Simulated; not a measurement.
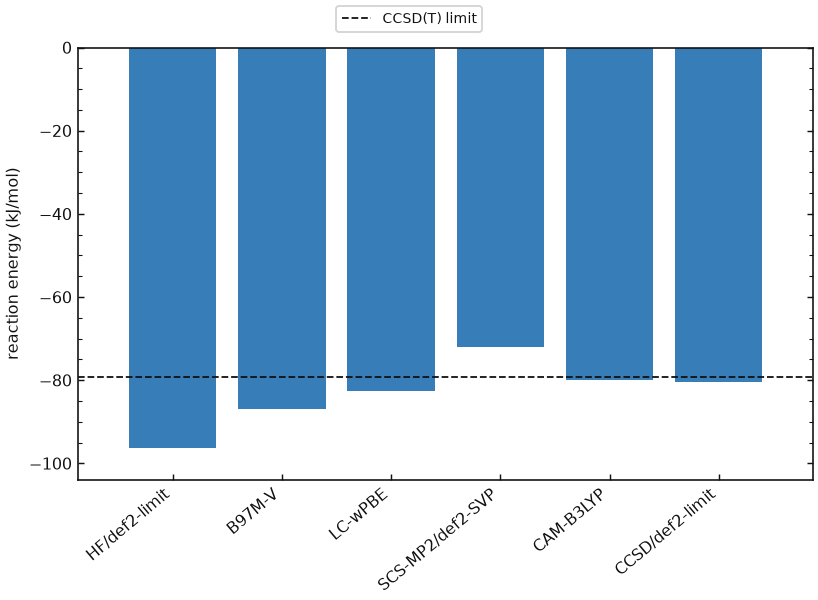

Electronic reaction energy of CH₆MgO₂Si (C[O][Mg][O][SiH3]) + HCl (Cl) → MgSiH₃OCl ([SiH3][O][Mg][Cl]) + CH₄O (CO) (SMILES in brackets) at several levels (functionals in def2-TZVPP unless a basis is named), isolated molecules at PBE0-D4 triple-zeta geometries, minima by their frequencies, no zero-point or thermal terms. The line is frozen-core CCSD(T) at the basis limit (MP2 extrapolated from triple and quadruple zeta, plus CCSD(T) less MP2 in a smaller set). No dispersion term is added to LC-wPBE and CAM-B3LYP. The distance of SCS-MP2/def2-SVP to the limit includes basis error.

Question: Which level comes closest to the line (CCSD(T) limit), and which misses most?

Answer: Closest CAM-B3LYP (−80.0 kJ/mol), against −79.2 kJ/mol; farthest HF/def2-limit (−96.3 kJ/mol).

Question: Give the values.

Answer:
| level | kJ/mol | less CCSD(T) limit |
| --- | --- | --- |
| HF/def2-limit | −96.3 | −17.1 |
| B97M-V | −86.9 | −7.7 |
| LC-wPBE | −82.7 | −3.5 |
| SCS-MP2/def2-SVP | −72.1 | 7.2 |
| CAM-B3LYP | −80.0 | −0.7 |
| CCSD/def2-limit | −80.3 | −1.1 |
| CCSD(T) limit | −79.2 | 0.0 |

Caveats: outer-core shells are correlated without core-valence functions, which makes the correlated values less sure; one conformer of each flexible molecule.
